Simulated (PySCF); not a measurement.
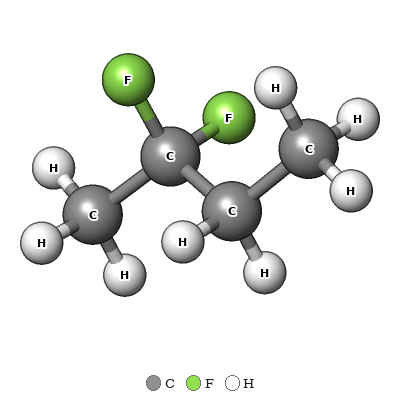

The molecule: C₄H₈F₂, SMILES CCC(C)(F)F.

Simulated rotational absorption lines between 18 and 26 GHz at 5 K: rigid rotor with the equilibrium constants and dipole of one optimised conformer (PBE0-D3(BJ)/def2-SVP, PySCF), commonest isotopes; no centrifugal distortion, hyperfine structure, internal rotation or nuclear-spin weights; lines within 1 MHz of each other are summed. Lines of different type are drawn apart.

> What are the rotational constants, and what kind of rotor is it?

Rotational constants A, B, C = 5.023, 2.687, 2.676 GHz; Ray's κ = −0.99, a near-prolate asymmetric top.

> Which dipole components drive the lines?

|μa|, |μb|, |μc| = 0.03, 2.11, 0.00 D; b-type lines carry 100 % of the intensity in this range.

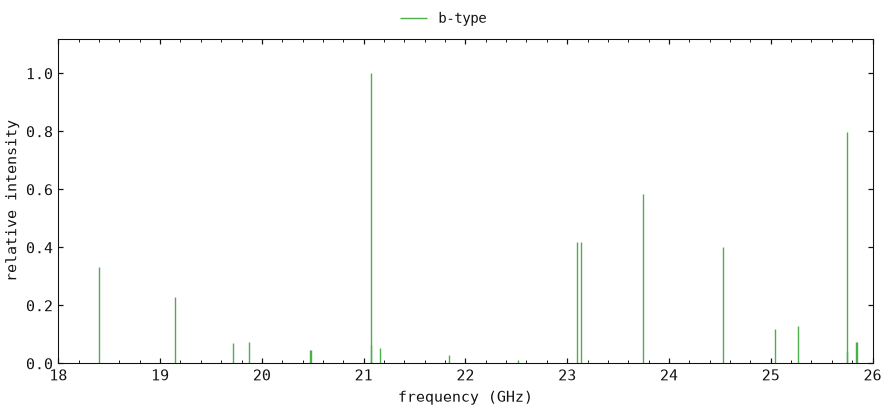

Caveats: coarse grid, loose stop and no frequency check, small forces are noise and the end may be a saddle.

The PBE0-D3(BJ)/def2-SVP geometry optimisation behind this (14 atoms in its input) needed 34 s of wall time on one thread (processor not recorded).
